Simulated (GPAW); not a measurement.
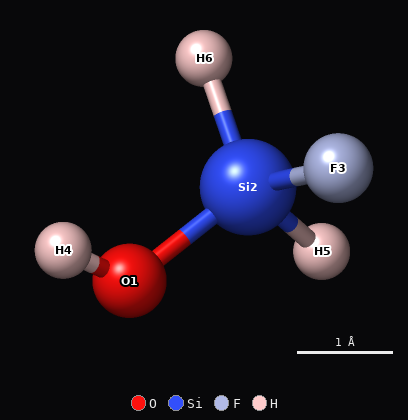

*The structure (ball-and-stick view, seen at a tilt; atoms are numbered from 1 in the order of the input).*

Bond lengths as drawn: F–Si 1.60 Å, H–O 0.96 Å, H–Si 1.47 to 1.48 Å and O–Si 1.63 Å.

**Atomisation calculation, with input and output: SiH$_{3}$OF**

SiH$_{3}$OF, SMILES O[SiH2]F, computed with revPBE/plane waves, RKS, scalar-relativistic datasets (GPAW 26.7.0).

The geometry comes from this level: PBE0-D4/def2-TZVP.

The input (run.py)
```python
from ase import Atoms
from ase.io.zmatrix import parse_zmatrix
from gpaw import GPAW, PW

# Structure
mol = parse_zmatrix("""
O
Si 1 1.6296
F 2 1.596141 1 110.95229
H 1 0.957974 2 119.10642 3 71.76687
H 2 1.474171 3 108.21269 1 -116.31986
H 2 1.481683 5 113.7168 1 -123.2902
""")
mol.center(vacuum=4.5)

# DFT calculator
gpaw_calc = GPAW(mode=PW(600), symmetry='off', xc='revPBE', maxiter=100, txt='-')
mol.calc = gpaw_calc

e = mol.get_potential_energy()
e_mol = {'revPBE': e}

# Atoms
e_atom = {}
for symbol in sorted(set(mol.symbols)):
    atom = Atoms(symbol, cell=mol.cell, pbc=mol.pbc)
    atom.center()
    atom.calc = GPAW(mode={'name': 'pw', 'ecut': 600},
                     hund=True,
                     symmetry='off',
                     xc='revPBE',
                     maxiter=150,
                     txt=f'{symbol}_atom.txt')
    e = atom.get_potential_energy()
    e_atom[symbol] = {'revPBE': e}

atomisation = {xc: sum(e_atom[x][xc] for x in mol.symbols) - e_mol[xc] for xc in e_mol}
for xc, de in atomisation.items():
    print(f'{xc:32} {de:9.3f} eV')
```

Machine: 1 thread of Intel Xeon @ 2.50GHz (Skylake/Cascade Lake), 189 GiB of memory available, shared host.

Launched with:
```bash
OMP_NUM_THREADS=1 python run.py
```

Log
```
__  _  _
 | _ |_)|_||  |
 |__||  | ||/\| - 26.7.0

units:  Angstrom and eV
cores:  1
OpenMP: False

Versions:
  Python: 3.12.14
  ASE:    3.29.0
  Numpy:  2.5.5
  Scipy:  1.18.1
  Libxc:  7.0.0

Input parameters:
  mode=PW(ecut=600.0),
  maxiter=100,
  symmetry=Symmetry(point_group=False, time_reversal=False),
  xc=XC(name='revPBE')

Diagonalizing LCAO Hamiltonian
Converting LCAO to pw mode
        .----------------------------.
       /|                            |
      / |                            |
     /  |                            |
    /   |                            |
   /    |                            |
  /     |                            |
 *      |                            |
 |      |                            |
 |      |                            |
 |      |            H F             |
 |      |        O   Si              |
 |      |       H                    |
 |      |             H              |
 |      .----------------------------.
 |     /                            /
 |    /                            /
 |   /                            /
 |  /                            /
 | /                            /
 |/                            /
 *----------------------------*

Atoms  # Å, Bohr magnetons
|   | symbol |        x |        y |        z |    initial magnetic moments |
|---|--------|----------|----------|----------|-----------------------------|
| 0 |      O | 4.965990 | 5.152299 | 5.716343 | ( 0.0000,  0.0000,  0.0000) |
| 1 |     Si | 6.595590 | 5.152299 | 5.716343 | ( 0.0000,  0.0000,  0.0000) |
| 2 |      F | 7.166355 | 6.642901 | 5.716343 | ( 0.0000,  0.0000,  0.0000) |
| 3 |      H | 4.500000 | 5.414183 | 4.921369 | ( 0.0000,  0.0000,  0.0000) |
| 4 |      H | 7.010655 | 4.500000 | 6.971495 | ( 0.0000,  0.0000,  0.0000) |
| 5 |      H | 7.142253 | 4.506502 | 4.500000 | ( 0.0000,  0.0000,  0.0000) |

Unit cell  # Å
| periodic |         x |         y |         z |   lengths |    angles |
|----------|-----------|-----------|-----------|-----------|-----------|
|       no | 11.666355 |  0.000000 |  0.000000 | 11.666355 | 90.000000 |
|       no |  0.000000 | 11.142901 |  0.000000 | 11.142901 | 90.000000 |
|       no |  0.000000 |  0.000000 | 11.471495 | 11.471495 | 90.000000 |

Number of symmetries: 1
Symmetry operations  # r_c * U_cc + t_c -> r_c
|   | kind |            matrix            |
|---|------|------------------------------|
| 0 |  E   |  1, 0, 0,  0, 1, 0,  0, 0, 1 |

BZ-sampling:
  Number of BZ points: 1
  Number of IBZ points: 1

  Monkhorst-Pack size: [1, 1, 1]
  Monkhorst-Pack shift: [0, 0, 0]

K-points  # in reciprocal-cell coordinates
|   |                                coordinates |     weight |
|---|--------------------------------------------|------------|
| 0 | (  0.00000000,   0.00000000,   0.00000000) | 1.00000000 |

Plane wave coefficients: 24878
Cutoff: 600.0 eV

Spin-components: 1 (collinear spins)
Bands:           15
Projectors:      24
Spin-degeneracy: 2
Datatype:        float64

  Storage: CPU
  Wave functions: 5_970_720 bytes (5_970_720 per core)
  Projectors: 13_135_584 bytes (13_135_584 per core)

Parallelization:
  kpt:    1
  domain: 1
  band:   1

Density:
  Valence electrons: 20.0
  Components: 1
  Grid points: [70 63 70]
  Charge: 0.0  # |e|

Potential:
  Grid points: [70 63 70]

species:
  O:
    name:    Oxygen
    Z:       8.0
    valence: 6
    core:    2
    charge:  0.0  # [|e|]
    file:    O.revPBE.gz
    compensation charges:
      type: gauss
      rc: 0.21  # [Å]
      lmax: 2
    cutoffs:
      filter: 1.17  # [Å]
      core: 0.83  # [Å]
    projectors
    | kind |    occ | energy [eV] | rcut [Å] |
    |------|--------|-------------|----------|
    |   2s |  2.000 |     -23.998 |    0.688 |
    |   2p |  4.000 |      -8.969 |    0.598 |
    |    s |        |       3.214 |    0.688 |
    |    p |        |      18.243 |    0.598 |
    |    d |        |       0.000 |    0.619 |

    Using partial waves for O as LCAO basis

  Si:
    name:    Silicon
    Z:       14.0
    valence: 4
    core:    10
    charge:  0.0  # [|e|]
    file:    Si.revPBE.gz
    compensation charges:
      type: gauss
      rc: 0.33  # [Å]
      lmax: 2
    cutoffs:
      filter: 1.86  # [Å]
      core: 2.06  # [Å]
    projectors
    | kind |    occ | energy [eV] | rcut [Å] |
    |------|--------|-------------|----------|
    |   3s |  2.000 |     -10.782 |    1.058 |
    |   3p |  2.000 |      -4.060 |    1.058 |
    |    s |        |      16.430 |    1.058 |
    |    p |        |      23.151 |    1.058 |
    |    d |        |       0.000 |    1.058 |

    Using partial waves for Si as LCAO basis

  F:
    name:    Fluorine
    Z:       9.0
    valence: 7
    core:    2
    charge:  0.0  # [|e|]
    file:    F.revPBE.gz
    compensation charges:
      type: gauss
      rc: 0.20  # [Å]
      lmax: 2
    cutoffs:
      filter: 1.14  # [Å]
      core: 0.74  # [Å]
    projectors
    | kind |    occ | energy [eV] | rcut [Å] |
    |------|--------|-------------|----------|
    |   2s |  2.000 |     -29.933 |    0.635 |
    |   2p |  5.000 |     -11.043 |    0.635 |
    |    s |        |      -2.721 |    0.635 |
    |    p |        |      16.168 |    0.635 |
    |    d |        |       0.000 |    0.635 |

    Using partial waves for F as LCAO basis

  H:
    name:    Hydrogen
    Z:       1.0
    valence: 1
    core:    0
    charge:  0.0  # [|e|]
    file:    H.revPBE.gz
    compensation charges:
      type: gauss
      rc: 0.15  # [Å]
      lmax: 2
    cutoffs:
      filter: 0.85  # [Å]
      core: 0.53  # [Å]
    projectors
    | kind |    occ | energy [eV] | rcut [Å] |
    |------|--------|-------------|----------|
    |   1s |  1.000 |      -6.547 |    0.476 |
    |    s |        |      20.664 |    0.476 |
    |    p |        |       0.000 |    0.476 |

    Using partial waves for H as LCAO basis

Reference energy: -12685.061783  # eV

eigensolver:
  PPCG
  Converge bands: occupied
  niter=2

density mixing:
  MSR1-Mixer
  Pratt-step length: 0.05
  Maximum mixing coefficient: 0.75
  Old densities: 10
  SVD Regularization: 0.005
  Good broyden scale: 1.0
  Trust region scale: 1.0
  Backstep threshold: 4.0
  History deletion threshold: 6.0
  Fourier metric: weight=20.0, sigma=0.015

occupation numbers:
  # Zero width

poisson solver:
  ecut: 4800.0  # eV

xc functional:
  name: revPBE with 2 nearest neighbor stencil

Initialization done in: 8.375 s

convergence criteria:
- Maximum [total energy] change in last 3 cyles: 0.0005 eV / valence electron
- Maximum integral of absolute [dens]ity change: 0.0001 electrons / valence electron
- Maximum integral of absolute [eigenst]ate change: 4e-08 eV^2 / valence electron
maximum number of iterations: 100

SCF iterations
|iter     |     time |      energy | eigst |  dens |
|---------|----------|-------------|-------|-------|
|iter:   1| 00:00:10 |  -31.119674 | +0.15 |       |
|iter:   2| 00:00:14 |  -30.571227 | -1.57 | -0.71 |
|iter:   3| 00:00:19 |  -28.606007 | -0.49 | -0.75 |
|iter:   4| 00:00:24 |  -28.574750 | -1.83 | -1.28 |
|iter:   5| 00:00:28 |  -28.570203 | -2.55 | -1.66 |
|iter:   6| 00:00:32 |  -28.570893c| -3.47 | -2.25 |
|iter:   7| 00:00:37 |  -28.571185c| -4.40 | -2.56 |
|iter:   8| 00:00:42 |  -28.571196c| -5.55 | -3.23 |
|iter:   9| 00:00:47 |  -28.571196c| -6.76 | -3.85 |
|iter:  10| 00:00:52 |  -28.571196c| -7.77c| -4.36c|

Converged in 10 steps
SCF loop duration: 43.600 s (4.360 s/step)
Energy contributions relative to reference atoms: (reference = -12685.061783)

Energy contributions:
  Kinetic:          35.786549
  Coulomb:         -37.176766
  Zero:              0.363107
  External:          0.000000
  Xc:              -27.544086
  Entropy:           0.000000
  Spinorbit:         0.000000
  ----------------------------
  Free energy:     -28.571196
  Extrapolated:    -28.571196

dipole moment: (-0.137198, -0.141372, -0.246496)  # |e|*Ang

Fermi level: -4.172
Eigenvalues  # (at kpt = [0.000, 0.000, 0.000])
| band index |      eig [eV] | occ [0-2] |
|------------|---------------|-----------|
|          0 |       -29.474 |     2.000 |
|        ... |               |           |
|          2 |       -14.216 |     2.000 |
|          3 |       -12.199 |     2.000 |
|          4 |       -10.633 |     2.000 |
|          5 |       -10.467 |     2.000 |
|          6 |        -9.763 |     2.000 |
|          7 |        -8.809 |     2.000 |
|          8 |        -8.120 |     2.000 |
|          9 |        -7.569 |     2.000 |
|         10 |        -0.775 |     0.000 |
|         11 |        -0.153 |     0.000 |
|         12 |         0.001 |     0.000 |
|         13 |         0.495 |     0.000 |
|         14 |         0.738 |     0.000 |

Gap: 6.794 eV
Transition (v -> c):
  (s=0, k=0, n=9, [0.00, 0.00, 0.00]) -> (s=0, k=0, n=10, [0.00, 0.00, 0.00])
No difference between direct/indirect transitions
vacuum-level: 0.266  # V
revPBE                              21.705 eV
```

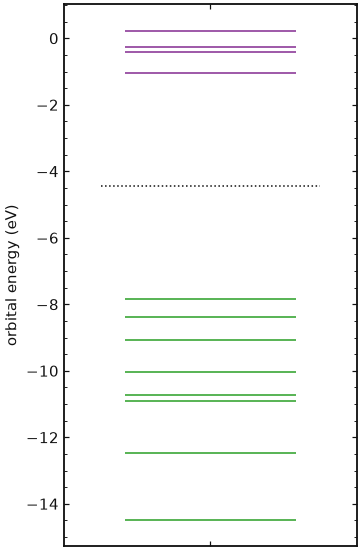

*Orbital energies near the frontier; the dotted line parts filled from empty levels, and levels within 0.02 eV of each other stand side by side.*

Highest filled −7.83 eV, lowest empty −1.04 eV, 6.79 eV apart.

Key numbers

| quantity | value |
| --- | --- |
| outcome | converged |
| energy relative to the program's reference atoms | −28.5712 eV |
| atomisation energy | 21.705 eV |
| HOMO | −7.83 eV |
| LUMO | −1.04 eV |
| dipole moment | 1.52 D |
| wall time | 4.1 min |
| peak memory | 1.9 GiB |
